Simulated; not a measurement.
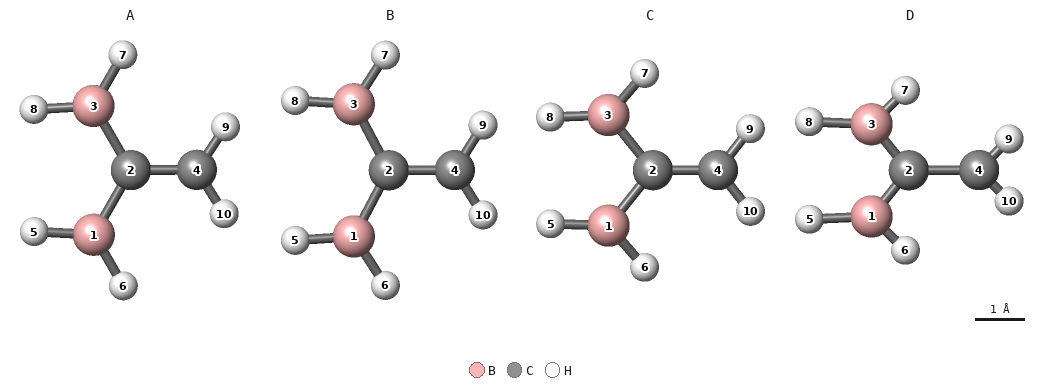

4 geometries from one relaxation of C2H6B2, in shuffled order. The picture is a ball-and-stick view, seen face on.



Level of theory: RKS PBE-D4/def2-SVP. Settings: force threshold 0.03 eV/Å; at most 250 steps.

### Put them in the order of the run, from the start to the converged end.

D, C, A, B. They are steps 0, 2, 4, 8, at +1138.5 kJ/mol, +157.5 kJ/mol, +9.54 kJ/mol relative to the last. The largest moves after the best rigid fit, 0.74 Å, are those of H6 and H7. Largest moves by element: H 0.74 Å, B 0.42 Å, C 0.09 Å. Near-neighbour distances that change, for instance: B1–B3 1.926 → 2.761 Å, B1–C2 1.236 → 1.560 Å, B1–H6 0.998 → 1.221 Å, C4–H10 0.899 → 1.107 Å. Bond angles that change, for instance: H9–C4–H10 92.5° → 116.1°, C2–B1–H6 96.3° → 119.7°, B1–C2–B3 102.4° → 124.5°. The energy falls by 1138.5 kJ/mol in 8 geometry steps. The largest force component goes from 16 to 0.0051 eV/Å. Cost: 14 s on 2 threads of Arm Neoverse V1, with other jobs on the host.
